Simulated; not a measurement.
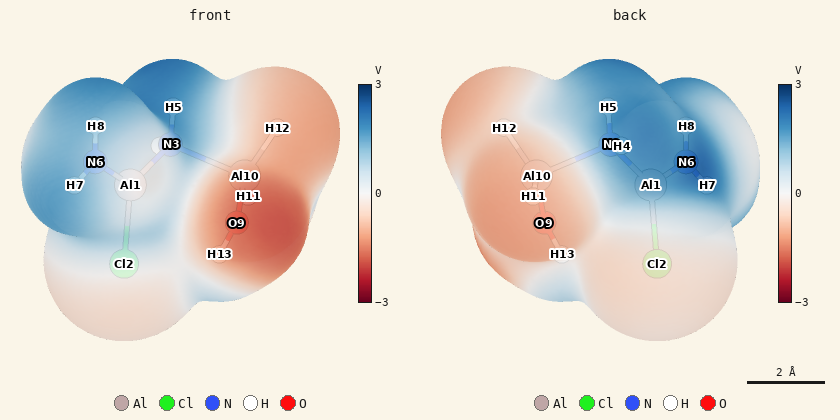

The picture shows: Al₂ClH₇N₂O. The molecular electrostatic potential painted on the density surface at 0.001 e/bohr³, seen from the front and from behind; red is negative and blue positive.

Not at a stationary point (largest force 1.7 eV/Å).

The calculation used RKS PBE0-D4/def2-SVP.

```xyz
13

Al   -0.3453   -0.0454    0.0291
Cl   -0.7173   -1.1828    1.8622
N     1.3046    0.8012    0.0521
H     2.0828    0.1775    0.2812
H     1.5702    1.3007   -0.7991
N    -1.4069   -0.1076   -1.3601
H    -2.3148   -0.5615   -1.3268
H    -1.2843    0.3689   -2.2460
O    -0.4517    2.0599    2.0931
Al    1.2516    2.1837    1.6316
H     2.3138    1.5034    2.6221
H     1.5814    3.5430    0.8575
H    -0.6904    1.2776    2.6388
```

> Describe the electrostatic potential map.

The most negative region (about −1.9 V) lies over O9, the most positive (about +2.3 V) over Al1. O9 is a likely acceptor of a hydrogen bond.

Cost: the PBE0-D4/def2-SVP relaxation behind this (13 atoms in its input) took 1.8 min (wall time) on 4 threads of Arm Neoverse N1, with a peak memory of 0.35 GiB. The host was shared with other jobs. The program was a development build.
